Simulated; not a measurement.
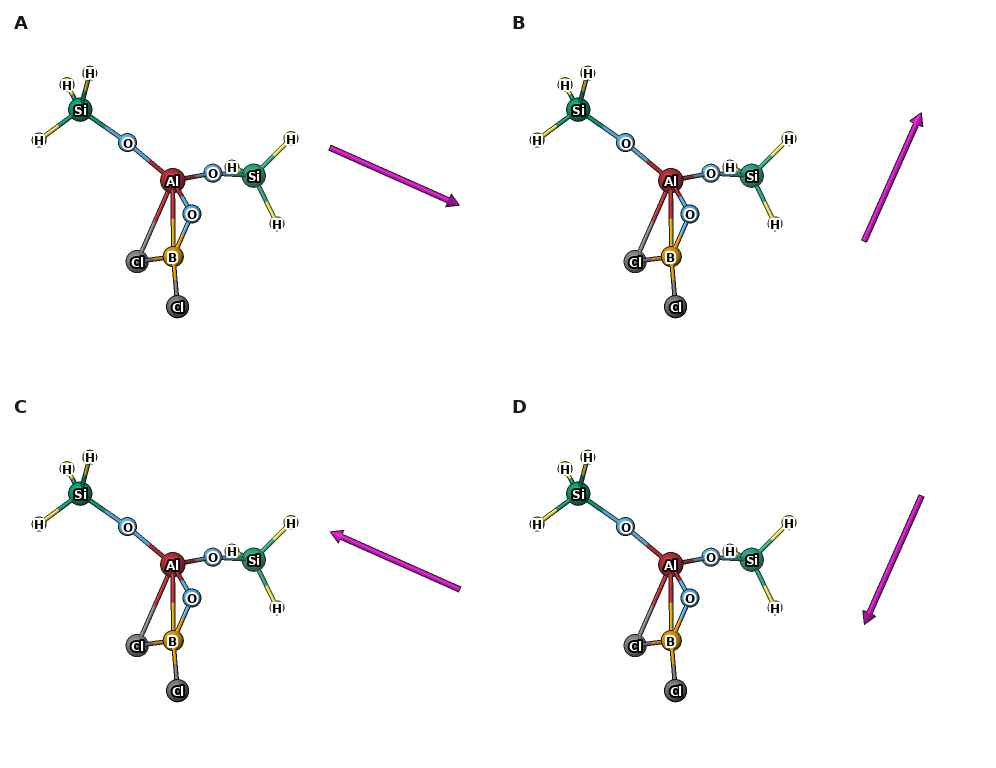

The same molecule four times, each with an arrow. The computed structure is the end point of a PBE0-D4/def2-TZVP optimisation. Method: RKS PBE0-D4/def2-TZVP.

**Which arrow points along the dipole moment, from the negative to the positive end?**

D. The dipole moment is 1.03 D.

Time and hardware: the PBE0-D4/def2-TZVP vibrational analysis behind this needed 2.7 min of wall time on one NVIDIA H100 GPU, with 4 threads of AMD EPYC 7R13. Shared host and GPU; development build.
